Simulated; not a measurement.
# What KBiO3 (model cell, started as cubic perovskite with Bi in the octahedra) distorts into, part 3 of 3

Aim: this structure of KBiO3 (model cell, started as cubic perovskite with Bi in the octahedra) is to be tested for unstable modes, and one is followed downhill.

DFT PBEsol, scalar-relativistic, plane waves, PAW; PAW set soft_1.

So far. Step 5 (Energy along the mode, all amplitudes (two of the runs …): The lowest of the steps tried is at 0.32 Å, 11.8 meV/atom below the parent; the bottom of the well need not coincide with a step. Step 7 (The new phase in its own primitive cell): The largest force component left is 0.44 meV/Å and the pressure is -0.003 GPa, within the tolerances set. The cell now holds 14.67 Å³/atom. The relaxed cell has a = 5.956, c = 14.324 Å (conventional setting).

The structure was built from a prototype and need not be the compound's stable phase.

**8. Modes of the new phase, k-mesh 6×6×6**

A relaxed structure may still be a saddle point, so its zone-centre modes are computed. No field response is asked.

Contents of input.yaml:

```yaml
crystal:
  lattice:
    - [2.9779135841, 1.7192992094, 4.7746214415]
    - [-2.9779135841, 1.7192992094, 4.7746214415]
    - [0.0, -3.4385984188, 4.7746214415]
  atoms:
    - { symbol: K, position: [0.75, 0.75, 0.75] }
    - { symbol: K, position: [0.25, 0.25, 0.25] }
    - { symbol: Bi, position: [0.5, 0.5, 0.5] }
    - { symbol: Bi, position: [0.0, 0.0, 0.0] }
    - { symbol: O, position: [0.3037992925, 0.75, 0.1962007075] }
    - { symbol: O, position: [0.6962007075, 0.25, 0.8037992925] }
    - { symbol: O, position: [0.1962007075, 0.3037992925, 0.75] }
    - { symbol: O, position: [0.8037992925, 0.6962007075, 0.25] }
    - { symbol: O, position: [0.25, 0.8037992925, 0.6962007075] }
    - { symbol: O, position: [0.75, 0.1962007075, 0.3037992925] }
kpoints:
  mp_grid: { grid: [6, 6, 6] }
hamiltonian:
  xc: pbesol
  pseudopotentials: { kind: paw, paw: { folder: soft_1 }, xc_functional: pbe }
scf:
  occupations: { method: methfessel_paxton, width: 0.2 }
output:
  eigenvalues: true
phonons:
  method: dfpt
```

Run with:

```bash
$ dft run input.yaml --threads 4 --pin off --max-ram 16384MiB --backend cpu --events-out ev --progress --plain --runs-dir out
```

Numbers of over 12 decimals in the logs are rounded to 6 here.

Log:

```text
[...]
Crystal: 10 atoms, lattice volume = 146.674 Å³
Basis set: ecut = 420 eV, 2823 PW (Γ), exchange–correlation on 80×80×80 points (8 copies of the dense FFT grid, shifted against one another)
Bands: 52, of which v1, the nominal top of the filled ones, is band 42 counted from 1 (41 counted from 0)
Symmetry: 12 space group operations
k-points: 112 of 216 (irreducible under 1 space group operation, time reversal used)
[...]
SCF iter   1: F=—  HF=-30884.836893 eV  |F-HF|=—  |Δ(HF+E_count)|=         —  Δρ=6.26e-2  dr2=6.12e0  ethr=3.10e-3  ⟨swp⟩=9.1  Hψ=27376  notcnv=0  defer=42
[...]
SCF iter  10: F=-30882.208735 eV  HF=-30882.208735 eV  |F-HF|=7.28e-12  |Δ(HF+E_count)|=  9.46e-11  S|Δr|=    0.00e0  Δρ=6.30e-8  dr2=5.68e-12  ethr=1.00e-12  ⟨swp⟩=15.1  Hψ=39831  notcnv=0
SCF 1 converged in 10 iterations: F = -30882.208735 eV  dr2 = 5.68e-12
[...]
DFPT response loops at Γ: preconditioner auto → Kerker (q_TF=auto, 2.486 Å⁻¹) (partly filled bands, converged f_vac=0.015); β = 1.00, the filter's whole step (`scf.mixing.beta` (0.50) is not read by the response loops under this deck's `scf.mixing.preconditioner`; to damp them name `kerker` or `kerker_dos`, under which they read `scf.mixing.beta`, and type it under 1.00, their step now; both keys bind the ground state too); Broyden in place of MSR1
SCF converged after 10 iterations
[...]
Free energy (F): -30882.208735 eV
[...]
Internal energy: -30882.225639 eV  (E = F + TS)
E sigma→0 (E₀):  -30882.212961 eV
Entropy (-TS):   0.016905 eV (1.690 meV/atom)
Fermi energy:    7.137948 eV
[...]
--- Band table (eV; the first three rows and the last of 112) ---
  k-point 0: bands = [... 38 lower, 6.3607, 6.4384, 7.0841, 7.0841, 7.2550, 12.2482, 12.3419, 12.6155, ... 6 higher]
  k-point 1: bands = [... 38 lower, 6.3966, 6.4542, 7.0055, 7.0227, 7.2424, 11.2126, 12.7092, 13.0308, ... 6 higher]
  k-point 2: bands = [... 38 lower, 6.5084, 6.5406, 6.8447, 6.8689, 7.4371, 9.8183, 13.7421, 13.9851, ... 6 higher]
  k-point 111: bands = [... 38 lower, 6.5285, 6.5285, 6.5285, 6.5285, 8.5817, 8.5817, 15.1694, 15.1694, ... 6 higher]
--- Phonons (Γ-DFPT): 6 representative perturbations + reference, on 112 of 216 k-points (Σ response iterations 20) ---
  k mesh reduced under 1 symmetry operation, with k and −k counted as one. Each operation leaves every solved perturbation unchanged. A smaller set is not used because it would not reduce the number of displacements times k-points to solve
  ASR residual: 9.607e-5 → 0.000e0 eV/Å²; symmetrization residual: 4.147e-5 eV/Å²
  ASR residual per site (eV/Å²): 1.88e-5 1.88e-5 3.26e-5 3.26e-5 6.62e-5 6.62e-5 9.61e-5 9.61e-5 6.62e-5 6.62e-5
  Γ frequencies (cm⁻¹): 0.00 0.00 0.00 50.90 50.90 119.15 119.15 125.72 132.64 141.03 147.68 147.68 166.04 166.04 175.46 181.66 181.66 186.03 229.53 239.97 239.97 248.18 297.91 297.91 429.34 429.34 512.85 540.58 540.58 620.84
  non-analytic LO–TO correction: not included (Born effective charges unavailable; polar crystals: no LO–TO splitting at Γ)
```

The job ended after 2.8 min (4 threads of Arm Neoverse V2, shared host; peak memory 2.7 GiB).

Numbers from this step:

```yaml
sum_rule_residual_before_enforcement: 9.61e-5 eV/Å²
point_group: -3m
highest_optical_mode_at_the_zone_centre_no_lo_to_term: 620.8 cm⁻¹
lowest_optical_zone_centre_mode: 50.9 cm⁻¹
```

Patterns of degenerate modes are one choice out of their space. Modes at Γ, with each element's share of the kinetic energy:

```csv
mode,frequency (cm⁻¹),symmetry,K %,Bi %,O %
1,0.0,acoustic,13,71,16
2,0.0,acoustic,13,71,16
3,0.0,acoustic,13,71,16
4,50.9,Eg,4,0,96
5,50.9,Eg,4,0,96
6,119.2,Eu,8,0,92
7,119.2,Eu,8,0,92
8,125.7,A2u,57,0,42
9,132.6,A2g,99,0,1
10,141.0,A2u,29,25,46
11,147.7,Eu,56,29,15
12,147.7,Eu,56,29,15
13,166.0,Eg,95,0,5
14,166.0,Eg,95,0,5
15,175.5,A1g,0,0,100
16,181.7,Eu,12,83,5
17,181.7,Eu,12,83,5
18,186.0,A1u,0,94,6
19,229.5,A2g,1,0,99
20,240.0,Eu,11,14,75
21,240.0,Eu,11,14,75
22,248.2,A1u,0,6,94
23,297.9,Eg,1,0,99
24,297.9,Eg,1,0,99
25,429.3,Eg,0,0,100
26,429.3,Eg,0,0,100
27,512.9,A2u,0,4,96
28,540.6,Eu,0,4,96
29,540.6,Eu,0,4,96
30,620.8,A2g,0,0,100
```

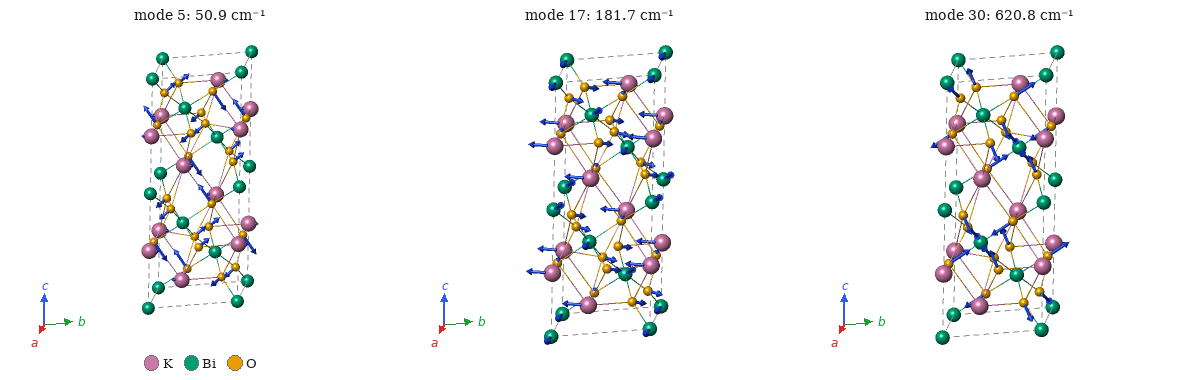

Displacement patterns of modes 5, 17 and 30 at Γ; arrows are exaggerated. Bonds to atoms that aren't drawn are left out. Some periodic images of atoms are drawn too.

Before it was imposed, the acoustic sum rule was missed by 9.6e-5 eV/Å². Small misses are needed for a sound result but don't prove that mesh and cutoff are converged. The lowest optical mode is real, 50.9 cm⁻¹.

**9. Results**

- unstable mode of the parent: q = (-0.5, -0.5, -0.5), 139i cm⁻¹
- depth at the lowest point sampled: 11.8 meV/atom
- largest atomic shift at that point: 0.32 Å
- space group reached (within 0.01 Å): R-3c
- energy gained over the parent (first relaxation, on the mesh of the frozen mode): 13.6 meV/atom
- volume per atom, phase reached: 14.7 Å³
- gap on the k-mesh, phase reached: 0.141 eV
- lowest optical zone-centre mode, phase reached: 50.9 cm⁻¹
- highest optical mode at the zone centre (no LO-TO term), phase reached: 621 cm⁻¹

What this shows: Along this mode the structure falls into R-3c, 13.6 meV/atom below the parent. At the parent's cell the well is 11.80 meV/atom deep on the steps tried, with its lowest point at a shift of 0.32 Å. Relaxing atoms and cell changes the gain by +1.81 meV/atom against the lowest step (energies at zero smearing). The new phase has no imaginary mode at the zone centre of its cell; other wavevectors were not checked. Of the 4 patterns followed to their end from this parent, this one reaches the lowest energy. Another end point lies within 1 meV/atom; how such a difference moves with mesh and cutoff was not tested. Each path keeps the symmetry of its pattern, so a lower phase may lie along a pattern not tried. With no gap, or one that is small against the smearing, the frequencies hang on the k mesh and the smearing, most of all near Kohn anomalies. Spin-orbit coupling is left out, which can matter for the heavy elements here. The PAW files were made for PBE and serve the other functionals too. A phonon run warned that its eigensolver left some bands unconverged in a pass. The starting cell was built on a prototype and not taken from a measurement, so the phase need not exist.

[Logs are printed without paths, hosts, clocks, repeated set-up lines and the standing remarks that a program may print on its own settings, such as how far it seeks lower states.]

[Hosts, paths, dates, database ids (printed as entryN), source tags and the programs' standing remarks are cut or masked in the printed files.]
